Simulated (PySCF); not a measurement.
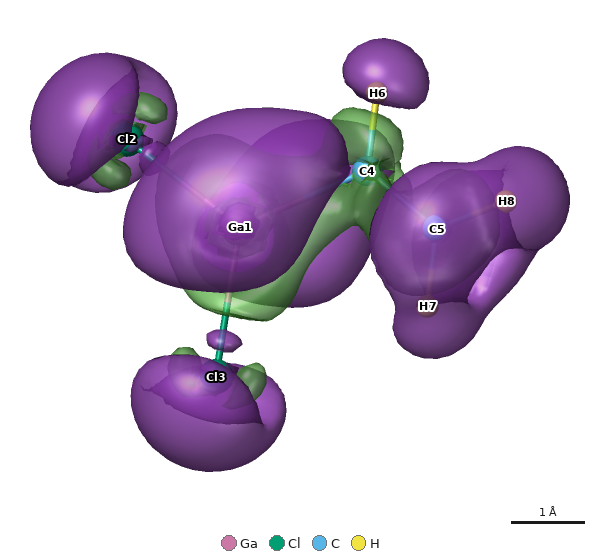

GaCl2(vinyl) (C2H3Cl2Ga). Fukui function f⁺ = ρ(N+1) − ρ(N) at fixed geometry, surfaces at ±0.01 e/Å³ (purple positive, green negative).

Method: PBE0/def2-SVP; geometry: GFN2-xTB; program: PySCF. No frequency check shows the geometry to be a minimum. GFN2-xTB bond lengths at metals and heavier atoms can be off by up to 0.1 Å and shapes distorted, which carries into these values.

**On which atoms does the density change most on addition of an electron?**

f⁺ (Hirshfeld-condensed) is largest on Ga1 (0.40); the vertical electron affinity is −0.17 eV (the stability of the anion's solution wasn't checked; negative, but this basis has no diffuse functions, so it doesn't show that the anion is unbound). Condensed values hint at sites of nucleophilic attack but needn't mark the atom that reacts. Orbital relaxation makes it negative in places (0.15 e in all).

Time and hardware: the PySCF run behind this (8 atoms in its input) took 5.3 min (wall time) on one thread of Arm Neoverse V1. The host was shared with other jobs.
